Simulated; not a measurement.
## LaZn: single-point calculation

System: LaZn (Pm-3m, 2 atoms in the cell).
Method: DFT, PBEsol, dispersion d4, plane waves, PAW, no spin polarisation.

The structure was built on a prototype by a generator; it need not be a known phase. Figures and captions count atoms from 1; the log counts them from 0 in places.

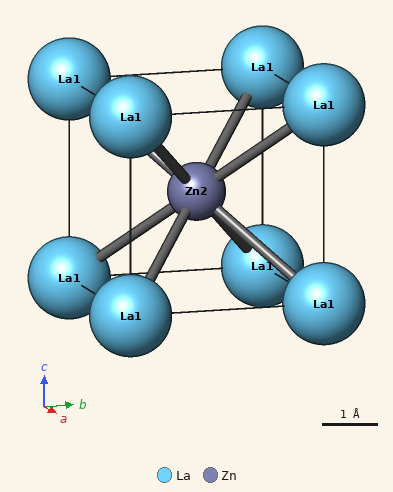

*The input geometry (ball-and-stick view of the cell of the calculation, seen slightly off an axis; atoms are numbered from 1 in the order of the input).*

Near neighbours in the crystal (not all of them lie inside the picture): La has 8 Zn at 3.19 Å; Zn has 8 La at 3.19 Å.

Input file
```yaml
crystal:
  lattice:
    - [3.6891764196, 0.0, 0.0]
    - [0.0, 3.6891764196, 0.0]
    - [0.0, 0.0, 3.6891764196]
  atoms:
    - { symbol: La, position: [0.0, 0.0, 0.0] }
    - { symbol: Zn, position: [0.5, 0.5, 0.5] }
basis:
  ecutwfc: 420
kpoints:
  mp_grid: { grid: [12, 12, 12] }
hamiltonian:
  xc: pbesol
  dispersion: d4
scf:
  occupations: { method: gaussian, width: 0.1 }
  n_extra_bands: 2
output:
  forces: true
  eigenvalues: true
  stress: true
```

Run on 4 threads of Arm Neoverse V1, 24 GiB of memory available, shared host.

Launched with:
```bash
dft run input.yaml --threads 4 --pin off --max-ram 10240MiB --backend cpu --events-out ev --progress --plain --runs-dir out
```

Log
```
scf.n_extra_bands = 2 over 12 filled bands (N_el = 23.0): the run solves 14 bands
Engine: dft, aarch64-unknown-linux-gnu
Pseudopotentials: kind: paw
Pseudopotential: La, paw, valence charge 11, recommended cutoff 420 eV (normal), La.paw
Pseudopotential: Zn, paw, valence charge 12, recommended cutoff 420 eV (normal), Zn.paw
Functional definition: PBEsol
  exchange = pbesol_x
  correlation = pbesol_c
Crystal: 2 atoms, lattice volume = 50.210 Å³
Basis set: ecut = 420 eV, 1021 PW (Γ), exchange–correlation on 50×50×50 points (8 copies of the dense FFT grid, shifted against one another)
Bands: 14, of which v1, the nominal top of the filled ones, is band 12 counted from 1 (11 counted from 0)
Symmetry: 48 space group operations
Space group: Pm-3m (ITA 221), of the structure as read, at distance tolerance 3.7e-5 Å
k-points: 84 of 1728
Non-local potential: La, projectors of the file, l = 0: 3, l = 1: 2, l = 2: 2, l = 3: 3
Non-local potential: Zn, projectors of the file, l = 0: 2, l = 1: 2, l = 2: 3, l = 3: 1
PAW form: soft (Blöchl's): semilocal exchange-correlation on the pseudo side does not see the compensation charge
PAW frozen core: La, regenerated for the run's functional, and the local potential with it (the file was generated under x = pbe(κ = 0.804, μ = 0.2195149727645171), c = pbe(β = 0.06672455060314922))
PAW frozen core: Zn, regenerated for the run's functional, and the local potential with it (the file was generated under x = pbe(κ = 0.804, μ = 0.2195149727645171), c = pbe(β = 0.06672455060314922))
PAW one-centre angular grid: La, 590 points (default); XC on 64 Gauss nodes
PAW one-centre angular grid: Zn, 590 points (default); XC on 64 Gauss nodes
Initial density: superposition of atomic densities (neutral atoms: chi_scale 0, normalization atom), corrected by the library's trained network
Initial wavefunctions: pseudopotential atomic-orbital guess
Functional: x = pbesol(κ = 0.804, μ = 0.12345679012345678), c = pbesol(β = 0.046)
SCF iter   1: F=—  HF=-9443.103646 eV  |F-HF|=—  |Δ(HF+E_count)|=         —  Δρ=3.07e-3  dr2=2.48e-3  ethr=1.77e-3  ⟨swp⟩=4.4  Hψ=5434  notcnv=0
preconditioner: auto → none  [metal: Δε(μ)=0.026 eV  Ē_g=9.569 eV  σ=0.100 eV  W_gap=0.14  n_scr=6 (ndim 8)  ℏωp=24.0 eV  f_vac=0.000  D(μ)=1.40/eV (n_scr^D=6)  sad-step TF]
SCF iter   2: F=—  HF=-9443.102024 eV  |F-HF|=—  |Δ(HF+E_count)|=   1.62e-3  Δρ=8.86e-4  dr2=2.22e-4  ethr=1.08e-5  ⟨swp⟩=2.0  Hψ=2647  notcnv=0
SCF iter   3: F=—  HF=-9443.101906 eV  |F-HF|=—  |Δ(HF+E_count)|=   1.18e-4  Δρ=6.57e-4  dr2=1.15e-4  ethr=9.64e-7  ⟨swp⟩=2.0  Hψ=1825  notcnv=0
SCF iter   4: F=—  HF=-9443.101903 eV  |F-HF|=—  |Δ(HF+E_count)|=   3.19e-6  Δρ=2.52e-4  dr2=2.92e-5  ethr=5.00e-7  ⟨swp⟩=2.0  Hψ=1808  notcnv=0
SCF iter   5: F=—  HF=-9443.101890 eV  |F-HF|=—  |Δ(HF+E_count)|=   1.24e-5  Δρ=7.17e-5  dr2=1.74e-6  ethr=1.27e-7  ⟨swp⟩=2.5  Hψ=2125  notcnv=0
SCF iter   6: F=—  HF=-9443.101891 eV  |F-HF|=—  |Δ(HF+E_count)|=   4.69e-7  Δρ=2.64e-5  dr2=1.46e-7  ethr=7.56e-9  ⟨swp⟩=2.0  Hψ=1995  notcnv=0
SCF iter   7: F=-9443.101891 eV  HF=-9443.101891 eV  |F-HF|=9.15e-9  |Δ(HF+E_count)|=   2.65e-8  Δρ=9.28e-6  dr2=1.60e-8  ethr=4.35e-10  ⟨swp⟩=5.4  Hψ=5612  notcnv=0
SCF 1 converged in 7 iterations: F = -9443.101891 eV  dr2 = 1.60e-8
  greatest PAW one-centre occupation: 0.983 electrons in one spin orbital (limit 2), on the Zn atom at site 1 (counted from 0), in its partial waves of l = 2
SCF converged after 7 iterations
Free energy (F): -9443.101891 eV
Harris-Foulkes:  -9443.101891 eV  (|F-HF|=9.15e-9)
Internal energy: -9443.094877 eV  (E = F + TS)
E sigma→0 (E₀):  -9443.098384 eV
Entropy (-TS):   -0.007014 eV (-3.507 meV/atom)
Fermi energy:    11.263626 eV
--- Per-component energies (eV) ---
  E_band       = 15.581653
  E_kinetic    = 324.476729
  E_local      = -2047.924971  (includes V_loc(G=0)·N_el)
  E_nonlocal   = 707.185591
  E_hartree    = 842.964366
  E_xc         = -275.016512
  E_vxc        = -200.891807  (∫ρ·V_xc dr)
  E_paw        = -7114.831671  (= ΣΔE_a)
  E_vpaw       = -453.197279  (= ΣTr[D̂ρ^β])
  E_aug_tail   = -0.000386  (compensation charges beyond the density's cutoff)
  E_ewald      = -1880.558663
  E_disp       = -0.356226  (pairwise vdW)
  E_core_change = 0.966864  (= ΣΔE_core)
  E_smearing   = -0.007014  (= −TS)
  E_closure    = -0.000000  (closes the sum)
  Σ components = -9443.101891   (vs F -9443.101891, Δ=0.00e0)
--- Forces (eV/Å), atoms counted from 1 ---
  atom   1  La    -0.00000000     0.00000000     0.00000000
  atom   2  Zn     0.00000000    -0.00000000     0.00000000
  max |Σ_I F_I| component: 1.91e-29 eV/Å
--- Stress (GPa, compression-positive) ---
       -1.162525       0.000000       0.000000
       -0.000000      -1.162525       0.000000
        0.000000       0.000000      -1.162525
  P = ⅓ Tr σ = -1.1625 GPa (-11.625 kbar)
--- Band table (eV; the first three rows and the last of 84) ---
  k-point 0: bands = ["-21.4176", "-4.7218", "-4.7218", "-4.7218", "4.1878", "4.1878", "4.3506", "4.3506", "4.3506", "5.0967", "10.8134", "10.8134", "13.0651", "13.0651"]
  k-point 1: bands = ["-21.4120", "-4.7954", "-4.7159", "-4.7159", "4.1916", "4.2029", "4.3509", "4.3509", "4.3514", "5.2187", "10.8402", "10.8858", "12.9944", "13.0538"]
  k-point 2: bands = ["-21.3968", "-4.9895", "-4.6999", "-4.6999", "4.2019", "4.2431", "4.3519", "4.3519", "4.3538", "5.5622", "10.9173", "10.9923", "12.8249", "13.0081"]
  k-point 83: bands = ["-21.1761", "-5.3779", "-5.3779", "-5.3779", "4.3602", "4.3602", "4.3602", "4.4797", "4.4797", "9.0214", "9.0214", "9.0214", "9.6715", "13.2522"]
```

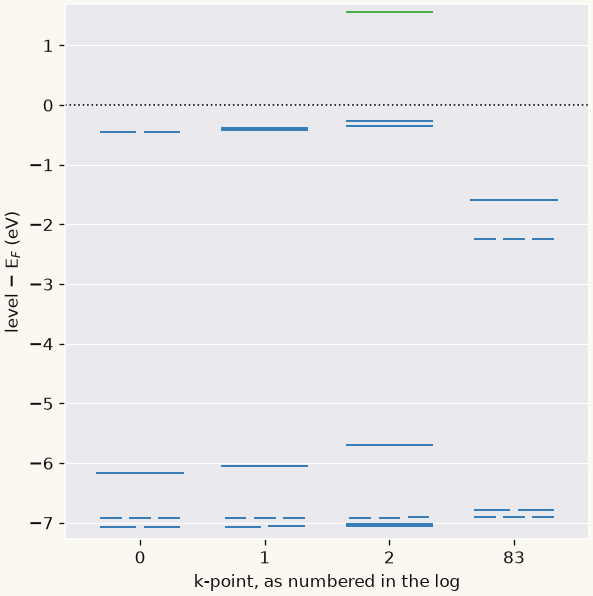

*Kohn–Sham levels near the Fermi level (dotted) at the few k-points that the log prints; levels within 0.02 eV of each other stand side by side.*

The system is metallic on the full mesh.

Key numbers

| quantity | value |
| --- | --- |
| outcome | converged |
| space group (tolerance 0.01 Å) | Pm-3m (221) |
| electrons treated | 23 |
| free energy | −9443.1019 eV |
| Fermi energy | 11.264 eV |
| gap on the k-point mesh | none (metallic) |
| pressure | −1.16 GPa |
| largest force (length of the vector) | under 0.001 eV/Å |
| wall time | 1.4 s (CPU time 4.8 s) |
| peak memory | 0.39 GiB |

Settings chosen away from the usual ones: scf.n_extra_bands set to 2; hamiltonian.dispersion set to d4.
